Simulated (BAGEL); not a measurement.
# SiNH2Cl2 (SMILES N[Si](Cl)Cl) at UHF/6-31G(d) (density fitting with qzvpp-jkfit, spherical functions)

What is the vertical ionisation energy of SiNH2Cl2 at UHF/6-31G* (density fitting with qzvpp-jkfit, spherical functions)? 

Program for the calculation: BAGEL 1.2.2.

2 further runs of the same task are left out: 2 set aside as unsound or not needed. Runs told in other sessions of the task aren't counted.

## 1. Starting point

SiNH2Cl2: 6 atoms, total charge 0, spin state doublet. As SMILES, `N[Si](Cl)Cl`. The coordinates come from a PBE0-D4/def2-TZVP relaxation. This is one conformer, not always the lowest.

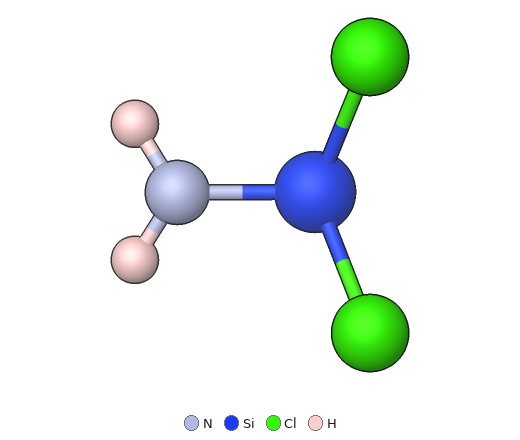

Viewed from a chosen angle; nitrogen light blue, silicon blue, chlorine green, hydrogen pink.

## 2. A single-point energy at UHF/6-31G(d) (density fitting with qzvpp-jkfit, spherical functions)

Contents of input.json:

```json
{ "bagel" : [

{
  "title" : "molecule",
  "basis" : "6-31gs.json",
  "df_basis" : "qzvpp-jkfit",
  "angstrom" : "true",
  "geometry" : [
    { "atom" : "N", "xyz" : [   -0.044400,    0.895300,   -0.153600 ] },
    { "atom" : "Si", "xyz" : [   -0.339600,   -0.701400,    0.363200 ] },
    { "atom" : "Cl", "xyz" : [    1.300200,   -1.294100,    1.459200 ] },
    { "atom" : "Cl", "xyz" : [   -0.574100,   -1.849600,   -1.330500 ] },
    { "atom" : "H", "xyz" : [    0.310900,    1.580200,    0.495200 ] },
    { "atom" : "H", "xyz" : [   -0.610900,    1.305500,   -0.879600 ] }
  ]
},
{ "title" : "uhf", "nopen" : 1 },
{ "title" : "print", "file" : "orbitals.molden", "orbitals" : "true" }

]}
```

The basis set 6-31G* is read from a file made from the Basis Set Exchange's data (not shown).

Run with:

```console
$ BAGEL_NUM_THREADS=1 BAGEL input.json > input.out
```

Output:

```text
* using 1 threads per process

  ===============================================================
  ===============================================================

  *** Geometry ***

  { "atom" : "N", "xyz" : [     -0.083904,      1.691872,     -0.290262 ] },
  { "atom" : "Si", "xyz" : [     -0.641751,     -1.325454,      0.686349 ] },
  { "atom" : "Cl", "xyz" : [      2.457022,     -2.445495,      2.757488 ] },
  { "atom" : "Cl", "xyz" : [     -1.084892,     -3.495237,     -2.514281 ] },
  { "atom" : "H", "xyz" : [      0.587516,      2.986145,      0.935792 ] },
  { "atom" : "H", "xyz" : [     -1.154434,      2.467037,     -1.662203 ] },

  Number of auxiliary basis functions:      497

  Since a DF basis is specified, we compute 2- and 3-index integrals:
    o Being stored without compression. Storage requirement is 0.021 GB

  Number of basis functions:       72
  Number of electrons      :       57

    * METHOD: MOLECULE                             0.27

  *** Open-shell HF ***

  === Nuclear Repulsion ===
   263.2092823721

      * DIIS with orbital gradients will be used.

  === UHF iteration (6-31gs.json) ===
      0      -1263.39946876          0.03592940           0.18
      1      -1263.53019671          0.02103080           0.18
      2      -1263.56525735          0.01235118           0.17
      3      -1263.58106589          0.00097932           0.17
      4      -1263.58167707          0.00040745           0.17
      5      -1263.58177746          0.00011980           0.17
      6      -1263.58180037          0.00003278           0.17
      7      -1263.58180339          0.00001097           0.18
      8      -1263.58180399          0.00000484           0.17
      9      -1263.58180416          0.00000242           0.17
     10      -1263.58180419          0.00000092           0.17
     11      -1263.58180419          0.00000046           0.18
     12      -1263.58180419          0.00000023           0.18
     13      -1263.58180419          0.00000010           0.18
     14      -1263.58180419          0.00000004           0.18
     15      -1263.58180419          0.00000002           0.17
     16      -1263.58180419          0.00000001           0.17
    * SCF iteration converged.

    * S^2 (UHF) is 0.7557

    * Permanent dipole moment:
           (    0.615494,    -1.210221,    -0.172476) a.u.

    * METHOD: UHF                                  3.17

    * METHOD: PRINT                                0.01

  ===============================================================
```

Wall time 3.6 s (1 thread of Arm Neoverse V1, shared host); peak memory 0.11 GiB.

## 3. The singlet cation

Contents of input.json:

```json
{ "bagel": [

{
  "title": "molecule",
  "basis": "6-31gs.json",
  "df_basis": "qzvpp-jkfit",
  "angstrom": true,
  "geometry": [
    { "atom": "N", "xyz": [      -0.044400,       0.895300,      -0.153600 ] },
    { "atom": "Si", "xyz": [      -0.339600,      -0.701400,       0.363200 ] },
    { "atom": "Cl", "xyz": [       1.300200,      -1.294100,       1.459200 ] },
    { "atom": "Cl", "xyz": [      -0.574100,      -1.849600,      -1.330500 ] },
    { "atom": "H", "xyz": [       0.310900,       1.580200,       0.495200 ] },
    { "atom": "H", "xyz": [      -0.610900,       1.305500,      -0.879600 ] }
  ]
},

{
  "title": "hf",
  "charge": 1
},

{
  "title": "print",
  "file": "orbitals.molden",
  "orbitals": true
}

]}
```

The basis set 6-31G* is read from a file made from the Basis Set Exchange's data (not shown).

Run with:

```console
$ BAGEL_NUM_THREADS=1 BAGEL input.json > input.out
```

Output:

```text
* using 1 threads per process

  ===============================================================
  ===============================================================

  *** Geometry ***

  { "atom" : "N", "xyz" : [     -0.083904,      1.691872,     -0.290262 ] },
  { "atom" : "Si", "xyz" : [     -0.641751,     -1.325454,      0.686349 ] },
  { "atom" : "Cl", "xyz" : [      2.457022,     -2.445495,      2.757488 ] },
  { "atom" : "Cl", "xyz" : [     -1.084892,     -3.495237,     -2.514281 ] },
  { "atom" : "H", "xyz" : [      0.587516,      2.986145,      0.935792 ] },
  { "atom" : "H", "xyz" : [     -1.154434,      2.467037,     -1.662203 ] },

  Number of auxiliary basis functions:      497

  Since a DF basis is specified, we compute 2- and 3-index integrals:
    o Being stored without compression. Storage requirement is 0.021 GB

  Number of basis functions:       72
  Number of electrons      :       57

    * METHOD: MOLECULE                             0.27

  *** RHF ***

  === Nuclear Repulsion ===
   263.2092823721

      * DIIS with orbital gradients will be used.

  === RHF iteration (6-31gs.json) ===
      0      -1263.06761852          0.01983499           0.09
      1      -1263.19779928          0.01368448           0.08
      2      -1263.27288916          0.00139919           0.08
      3      -1263.27420236          0.00058916           0.08
      4      -1263.27439549          0.00012144           0.09
      5      -1263.27441472          0.00004062           0.08
      6      -1263.27441718          0.00001583           0.08
      7      -1263.27441766          0.00000548           0.09
      8      -1263.27441775          0.00000217           0.09
      9      -1263.27441776          0.00000067           0.08
     10      -1263.27441776          0.00000028           0.08
     11      -1263.27441776          0.00000007           0.09
     12      -1263.27441776          0.00000003           0.08
     13      -1263.27441776          0.00000001           0.08
     14      -1263.27441776          0.00000000           0.08
    * SCF iteration converged.

    * Permanent dipole moment:
           (    1.276963,    -1.543661,    -0.550945) a.u.

    * METHOD: HF                                   1.45

    * METHOD: PRINT                                0.01

  ===============================================================
```

Run time: 1.9 s. Hardware: 1 thread of Arm Neoverse V1, shared host; peak memory 0.11 GiB.

## 4. Outcome

Level: UHF/6-31G* (density fitting with qzvpp-jkfit, spherical functions).

```
                                          quantity           value
                    doublet SiNH2Cl2: total energy  -1263.58180 Eh
                   doublet SiNH2Cl2: dipole moment          3.48 D
                            doublet SiNH2Cl2: ⟨S²⟩           0.756
                      singlet cation: total energy  -1263.27442 Eh
                       singlet cation: HOMO energy       -17.99 eV
                       singlet cation: LUMO energy        -7.29 eV
                     singlet cation: HOMO–LUMO gap        10.70 eV
vertical ionisation energy (to the singlet cation)        8.364 eV
```

**Reading.** The vertical ionisation energy comes to 8.36 eV (193 kcal/mol).
